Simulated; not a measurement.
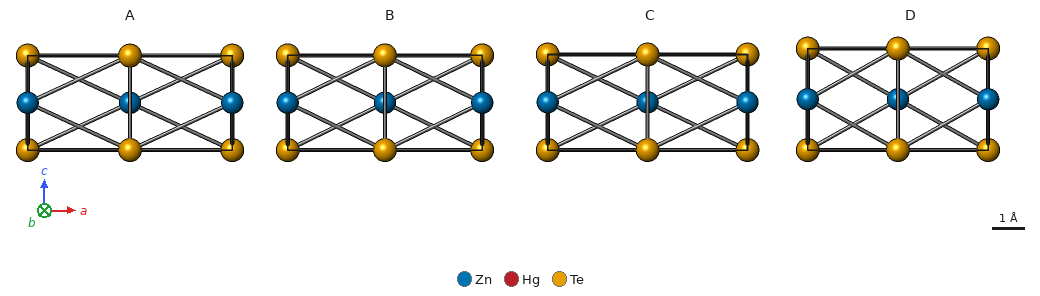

4 geometries from one relaxation of crystalline ZnHg$_{2}$Te$_{3}$ (built on the SrCu2O3-65 type type), in shuffled order. The picture is a ball-and-stick view of the conventional cell (2 times the calculation's cell), seen along the b axis. Lengths and directions refer to the drawn axes.

These are results of DFT, r2SCAN+rVV10, plane waves, PAW, not measurements. Settings: plane-wave cutoff 500 eV; k-point mesh 4 × 4 × 8; occupations fermi dirac; smearing width 0.03 eV; no spin polarisation; cell and atoms relaxed; force threshold 0.01 eV/Å; at most 120 steps.

Q: Put them in the order of the run, from the start to the converged end.

A: D, B, C, A. They are steps 0, 2, 7, 16, at +69.7 meV per atom, +29.3 meV per atom, +6.1 meV per atom relative to the last. The largest moves relative to the cell, 0.18 Å, are those of Te atoms. By element the largest moves are Te 0.18 Å, Hg 0.05 Å. Zn stays in place. The volume changes by +7.1 %, with a 5.751 → 6.518 Å (+13.3 %), b 16.866 → 17.116 Å (+1.5 %), c 3.234 → 3.011 Å (−6.9 %). Some distances before and after: Hg–Te 2.903 → 3.321 Å, Te–Zn 3.299 → 3.590 Å, Te–Te 3.234 → 3.011 Å, Te–Zn 3.008 → 2.827 Å. Bond angles that change, for instance: Te–Hg–Te 164.3° → 157.9°, Te–Hg–Te 97.9° → 101.1°, Te–Hg–Te 82.1° → 78.9°. The space group stays Cmmm (No. 65). After 15 accepted moves (16 points after the start) the energy has fallen by 69.7 meV per atom. Largest force component: 0.091 eV/Å at the start, 0.0012 eV/Å at the end. Pressure: 1.92 GPa at the start and 0.01 GPa at the end. The SCF was repeated once at an unchanged geometry on a basis and grid sized afresh for the cell, which shifted the energy by 1.0 meV per atom at most.

The r2SCAN+rVV10 relaxation behind this (6 atoms in its input) took 9.3 min (wall time) on 2 threads of Arm Neoverse V1, with a peak memory of 1.5 GiB. Command: `dft run input.yaml --threads 2 --pin off --max-ram 2211MiB --backend cpu --events-out ev --progress --plain --runs-dir out`. The host was shared, so the time is rough. The program was a development build.
